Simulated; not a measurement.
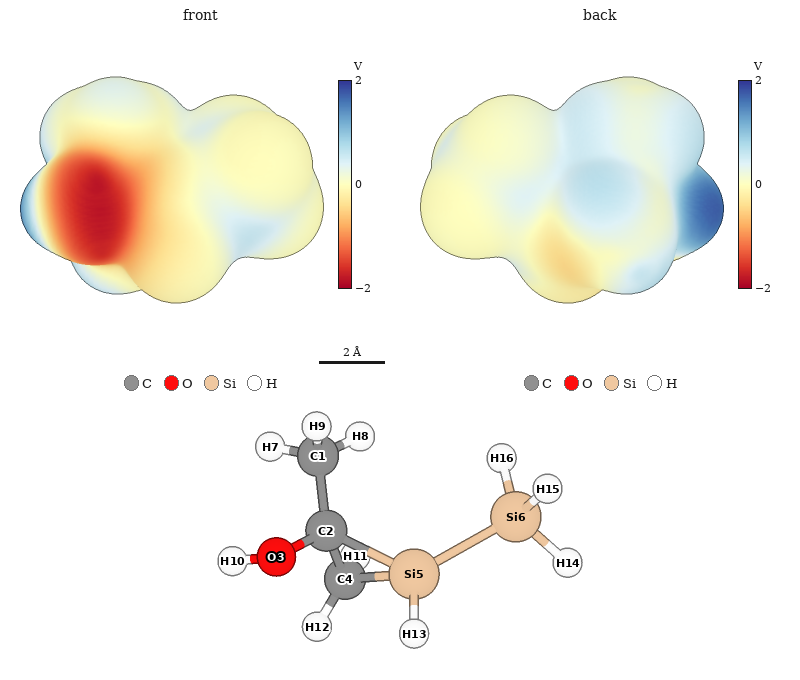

The picture shows: C$_{3}$H$_{10}$OSi$_{2}$ (SMILES CC1(O)C[SiH]1[SiH3]). The molecular electrostatic potential painted on the density surface at 0.001 e/bohr³, seen from the front and from behind; the colour scale runs from red (negative) to blue (positive). The bare structure is drawn below in the same view.

Theory: RKS PBE/6-31G.

```xyz
16

C     1.0147   -1.4381    0.5422
C     1.0916   -0.0101    0.0389
O     2.3115    0.6791    0.4242
C     0.5906    0.3009   -1.3808
Si   -0.4336    1.1986    0.0118
Si   -2.6080    0.4538    0.4920
H     1.7874   -2.0651    0.0508
H     0.0319   -1.8915    0.3266
H     1.1826   -1.4695    1.6307
H     3.0546    0.3262   -0.1366
H     0.1275   -0.5184   -1.9429
H     1.2262    0.9540   -1.9903
H    -0.0910    2.6543    0.1874
H    -3.6369    1.1035   -0.4125
H    -2.9976    0.7447    1.9272
H    -2.6745   -1.0452    0.2759
```

Which sites attract a positive test charge, and which a negative one?

A positive charge is drawn to the negative regions and a negative charge to the positive ones. The most negative region (about −1.8 V, or −42 kcal/mol for a unit charge) lies over O3, the most positive (about +1.7 V, or +39 kcal/mol for a unit charge) over H10. O3 is a likely acceptor of a hydrogen bond.

Time and hardware: the PBE/6-31G relaxation behind this (16 atoms in its input) took 1.9 min of wall time on one thread of Arm Neoverse V1, with a peak memory of 0.15 GiB. Launch command: `dft run input.yaml --threads 1 --pin off --max-ram 2048MiB --backend cpu --events-out ev --progress --plain --runs-dir out`. The host was shared, so the time is rough. The program was a development build.
